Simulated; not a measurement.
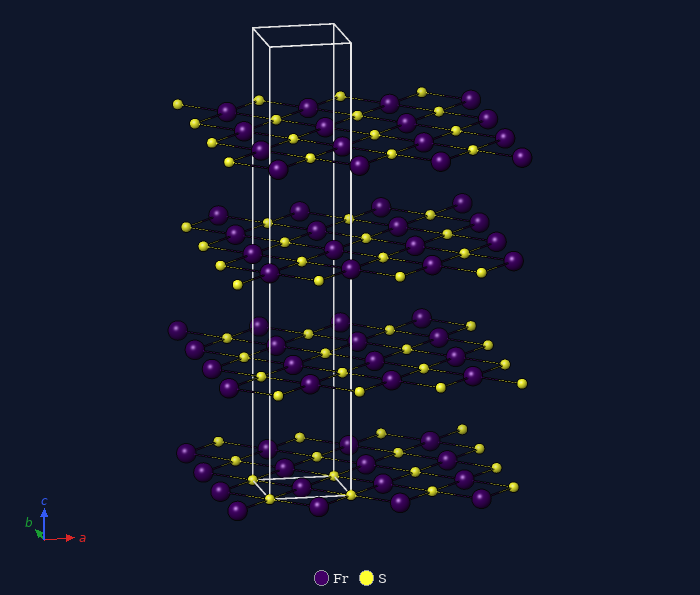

System FrS (space group I4_1/amd, No. 141); source of the atomic positions: the geometry relaxed at fixed volume with DFT PBE, scalar-relativistic, plane waves, PAW; the starting structure was generated, so it need not be a known form of this composition.

Bonds are taken as Fr–S below 3.7 Å; no other contact counts. Atoms with one bond or none are removed and atoms with two bonds are replaced by edges, until no such atom is left.

**What kind of net remains, and which atoms are its nodes?**

A uninodal 4-connected, two-periodic (layers) net: Fr and S are 4-connected nodes.

**Does the net have a name?**

It is the sql net, known from the square lattice.

**How do the layers lie?**

The layers lie parallel to (001).

**Give the first six terms of the coordination sequence (nodes one, two, three … edges away).**

Fr and S: 4, 8, 12, 16, 20, 24.

The simplified net, drawn on the atoms' positions. Nodes are coloured by element. One layer is drawn. Edges to nodes outside the piece are drawn as stubs.

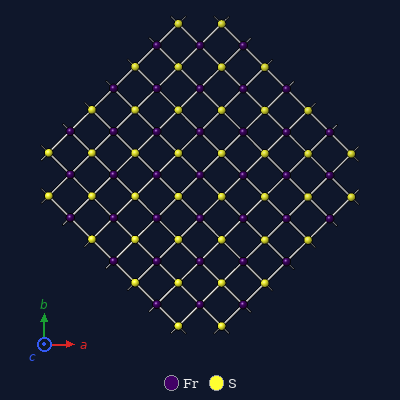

The PBE fixed-volume relaxation behind this (4 atoms in its input) took 7.2 min on 2 threads (processor not recorded). The program was a development build.
